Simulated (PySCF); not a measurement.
## Run report: P⁻, atomic calculation

System: P⁻, configuration 1s2 2s2 2p6 3s2 3p4, multiplicity 3.
Method: unrestricted TPSS, aug-cc-pV(Q+d)Z, non-relativistic, point nucleus (PySCF).

Input file:
```python
from pyscf import gto, scf, dft, mp, cc
import basis_set_exchange as bse
mol = gto.M(atom="P 0 0 0", charge=-1, spin=2, symmetry="D2h",
            basis=gto.basis.parse(bse.get_basis("aug-cc-pV(Q+d)Z", elements=["P"], fmt="nwchem", header=False)))
mf = dft.UKS(mol, xc="TPSS")
mf.irrep_nelec = {'Ag': (3, 3), 'B1u': (2, 1), 'B2u': (2, 2), 'B3u': (2, 1)}
mf.kernel()
```

The script is an equivalent of what the driver set up; the driver started from orbitals of its own, so the log can be shorter than this script's would be, and it computed the properties (radii, ⟨L²⟩, response) afterwards. It held the occupations shell by shell, which the script's counts by irreducible representation don't always enforce.

Launched within a batch (the task file carries these settings):
```bash
OMP_NUM_THREADS=1 python <driver script> TASK.json OUT
```

Log (extracts):
```
damping factor = 0
level_shift factor = 0
DIIS = <class 'pyscf.scf.diis.CDIIS'>
diis_start_cycle = 1
diis_space = 10
diis_damp = 0
SCF conv_tol = 1e-09
SCF conv_tol_grad = None
number electrons alpha = 9  beta = 7
XC functionals = TPSS
    J. Tao, J. P. Perdew, V. N. Staroverov, and G. E. Scuseria.,  Phys. Rev. Lett. 91, 146401 (2003)
    J. P. Perdew, J. Tao, V. N. Staroverov, and G. E. Scuseria.,  J. Chem. Phys. 120, 6898 (2004)
    J. Tao, J. P. Perdew, V. N. Staroverov, and G. E. Scuseria.,  Phys. Rev. Lett. 91, 146401 (2003)
    J. P. Perdew, J. Tao, V. N. Staroverov, and G. E. Scuseria.,  J. Chem. Phys. 120, 6898 (2004)
cycle= 1 E= -341.32297860277  delta_E= -0.00694  |g|= 0.0291  |ddm|= 1.13
cycle= 2 E= -341.32300341162  delta_E= -2.48e-05  |g|= 0.021  |ddm|= 0.274
cycle= 3 E= -341.323372677918  delta_E= -0.000369  |g|= 0.0151  |ddm|= 0.127
cycle= 4 E= -341.323572698736  delta_E= -0.0002  |g|= 0.00169  |ddm|= 0.0559
cycle= 5 E= -341.323578004872  delta_E= -5.31e-06  |g|= 0.000226  |ddm|= 0.0114
cycle= 6 E= -341.323578078407  delta_E= -7.35e-08  |g|= 1.64e-05  |ddm|= 0.000964
cycle= 7 E= -341.323578078886  delta_E= -4.79e-10  |g|= 4.05e-06  |ddm|= 0.000129
converged SCF energy = -341.323578078886  <S^2> = 2.0092014  2S+1 = 3.006128
```

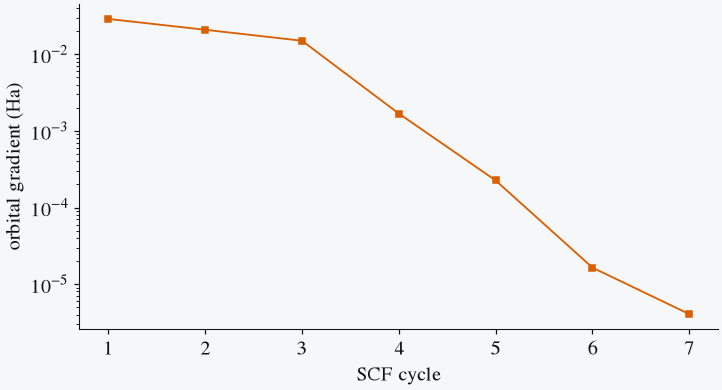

Convergence: orbital gradient against the SCF cycle. The residual falls at every step. It goes from 0.029 to 4.1×10⁻⁶ in 7 steps.

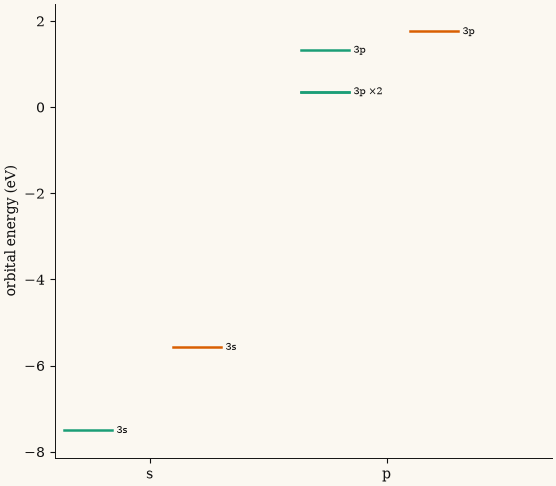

Orbital energies of the mean field, from the top down to −7.50 eV, by angular momentum, α spin at the left of each column and β at the right; ×n counts the orbitals under one label. The highest filled orbital is 3p β at 1.76 eV, the lowest empty one p β at 2.42 eV. A filled level above zero isn't a property of the atom (see the remarks).

Summary:

- outcome: converged; a filled orbital lies above zero
- total energy: −341.323578 hartree
- kinetic energy: 340.147190 hartree
- ⟨S²⟩: 2.009
- ⟨L²⟩: 2.05
- SCF iterations: 7
- hardware: 1 thread of Arm Neoverse V1, 23 GiB of memory available, shared host
- wall time: 1.9 s

Remarks:

The highest filled orbital (3p, 1.76 eV) lies above zero. That is common for anions, where the functional's self-interaction leaves the outer electrons unbound; only the finite basis holds them, so such levels depend on it.
